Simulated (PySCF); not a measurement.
```xyz
17
charge 0, multiplicity 2
C     1.8884    0.1835    0.7530
C     1.1609    0.1757   -0.5830
C     0.0518   -0.8593   -0.6468
C    -1.1833   -0.5549    0.2934
O    -1.9456   -1.6033    0.4303
C    -1.9492    0.7256   -0.1029
F    -1.2618    1.8591    0.2577
H     1.2132    0.4853    1.5536
H     2.7131    0.8915    0.7334
H     2.2824   -0.8034    0.9858
H     1.8755   -0.0670   -1.3755
H     0.7696    1.1715   -0.7916
H     0.4244   -1.8425   -0.3568
H    -0.3609   -0.9332   -1.6546
H    -0.6631   -0.3382    1.2632
H    -2.9123    0.7496    0.4154
H    -2.1101    0.7720   -1.1844
```

Describe the molecule in this file.

Formula C5H10FO. Its SMILES string is `CCC[C@H]([O])CF`. It has no ring. Among its groups: C–F bond. The point group is C1. It is an open-shell species. Coordination: 5 C tetrahedral.

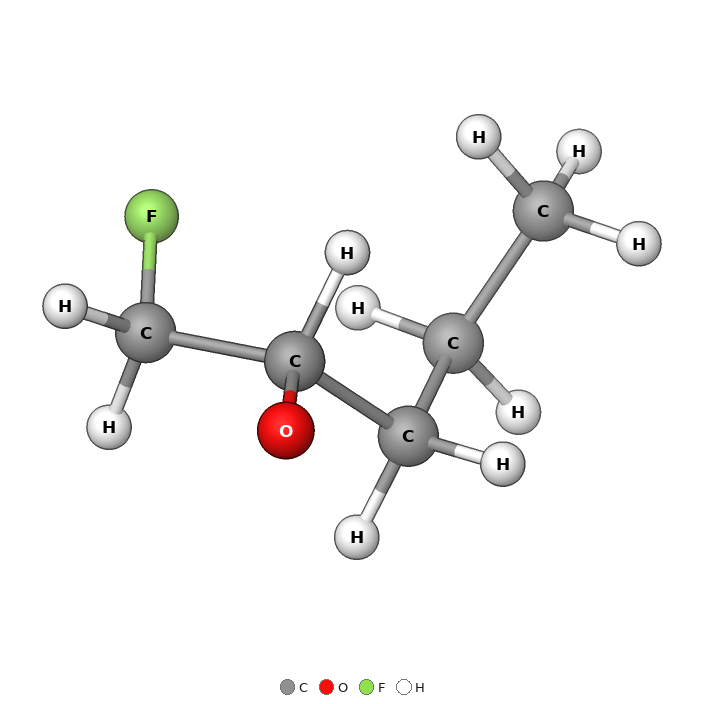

Figure made from data computed with PySCF.

The PySCF run behind this (17 atoms in its input) needed 69 s of wall time on one thread of Arm Neoverse V1, with a peak memory of 0.98 GiB. The host was shared, so the time is rough.
